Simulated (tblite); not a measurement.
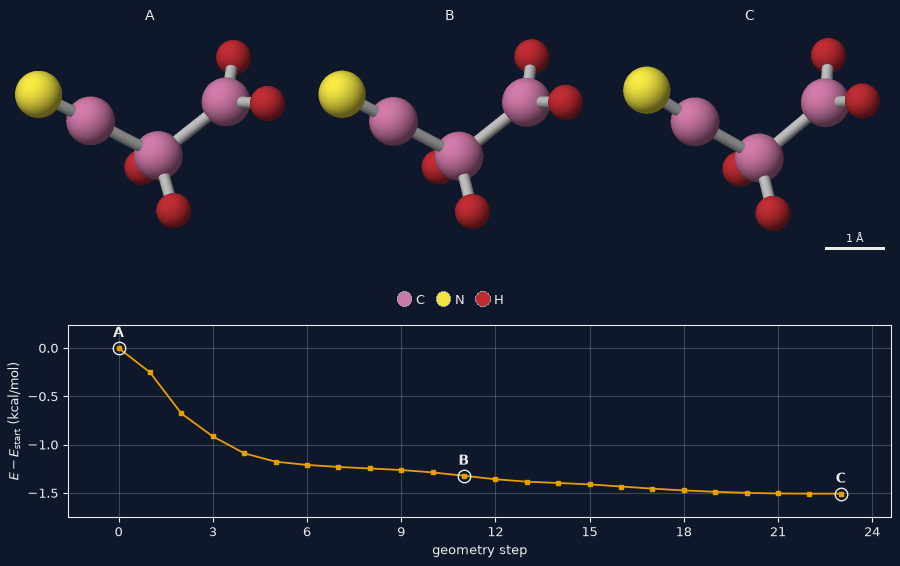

Frames of a relaxation of C₃H₄N (multiplicity 2), marked on the history of the run. A ball-and-stick model, seen at a tilt.

Method: tblite, GFN2-xTB geometry optimisation, gas phase. 

> What happens along the run?

The energy falls by 1.51 kcal/mol in 23 geometry steps. The atom that moves furthest after the best rigid fit is the N atom (0.16 Å). Largest moves by element: N 0.16 Å, H 0.11 Å, C 0.08 Å. Some distances before and after: C–C 1.484 → 1.452 Å, C–H 1.089 → 1.073 Å, C–H 1.082 → 1.094 Å, C–N 1.152 → 1.143 Å. Among the angles between lasting bonds that change: C–C–C 111.0° → 106.8°, C–C–H 109.2° → 112.0°, H–C–H 107.4° → 109.8°. Cost: 0.04 s on 1 thread of Arm Neoverse V2, with other jobs on the host. From step 0 to 11: the N atom moves most (0.07 Å), energy −1.32 kcal/mol. From step 11 to 23: the N atom moves most (0.11 Å), energy −0.19 kcal/mol.
